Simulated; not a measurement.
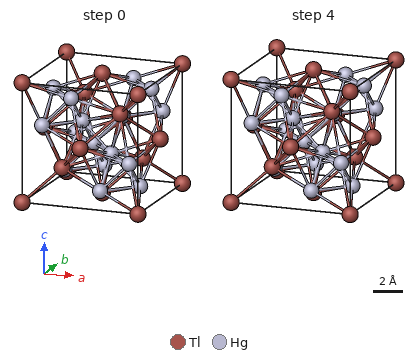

The structure of crystalline TlHg2 (built on the cubic Laves (C15)_227 type) before (left) and after (right) a relaxation, at one scale.

Style: ball-and-stick. Shown: the conventional cell (4 times the calculation's cell), slightly off an axis. Lengths and directions refer to the drawn axes.

Case: cubic Laves (C15) type (Fd-3m, No. 227).

Method: DFT PBE, scalar-relativistic, plane waves, PAW. Set-up: plane-wave cutoff 420 eV; k-point mesh 8 × 8 × 8; occupations gaussian; smearing width 0.1 eV; no spin polarisation; cell and atoms relaxed; force threshold 0.01 eV/Å; at most 80 steps.

### Summarise the run.

No atom moves by more than 0.005 Å relative to the cell. The volume changes by +8.6 %, with a = b = c 8.615 → 8.854 Å (+2.8 %). Near-neighbour distances that change, for instance: Tl–Tl 3.730 → 3.834 Å, Hg–Tl 3.572 → 3.671 Å, Hg–Hg 3.046 → 3.130 Å. The space group stays Fd-3m (No. 227). The energy falls by 0.101 eV per cell of the calculation in 3 accepted moves (4 points after the start). All forces vanish by symmetry, so only the cell relaxes. The pressure goes from 2.63 to −0.01 GPa. At 1 point the geometry stayed and the basis and grid were re-selected for the new cell (energy shift of 3.4 meV per cell of the calculation at most each time).

Run time: the PBE cell relaxation behind this (6 atoms in its input) needed 81 s of wall time on one thread of Arm Neoverse V1, with a peak memory of 0.57 GiB. Launch command: `dft run input.yaml --threads 1 --pin off --max-ram 2560MiB --backend cpu --events-out ev --progress --plain --runs-dir out`. The host was shared, so the time is rough. The program was a development build.
